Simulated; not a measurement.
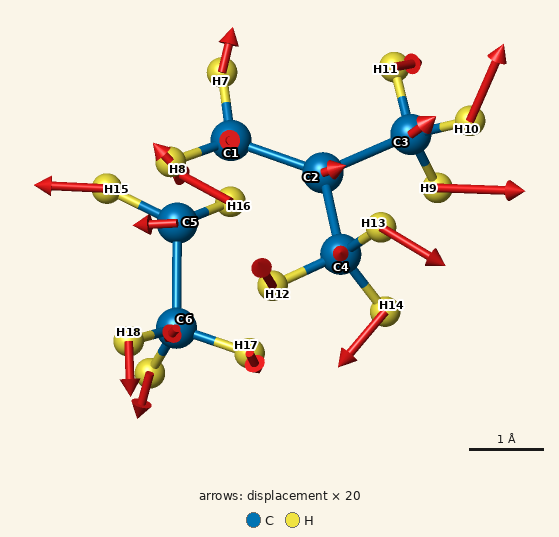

This is a constrained relaxation of C6H13 (multiplicity 2). The starting structure is drawn; red arrows show the displacements, 20 times their true length. The two geometries are superimposed by the best rigid fit.

The picture is a ball-and-stick view, seen from a free direction.

The reaction that was planned forms C1–C5 (atoms numbered from 1 in input order).

Computed with UKS PBE0-D4/def2-SVP. Set-up: held fixed: the distance between atoms 1 (C) and 5 (C), counting from 1; force threshold 0.08 eV/Å; at most 120 steps.

Which element moves most?

Hydrogen: up to 0.067 Å, against 0.032 Å for carbon.

What happened in the run?

The largest move after the best rigid fit is that of an H atom, 0.067 Å. Largest moves by element: H 0.067 Å, C 0.032 Å. Among the contacts that change: C–C 1.366 → 1.388 Å, C–H 1.078 → 1.095 Å, C–H 1.090 → 1.104 Å, C–C 1.488 → 1.493 Å. The optimiser took 4 steps. The run took about 15 s of wall time on a shared GPU.

Hardware: one NVIDIA H100 GPU, with 2 threads (processor not recorded). The GPU was shared with other jobs. The program was a development build.
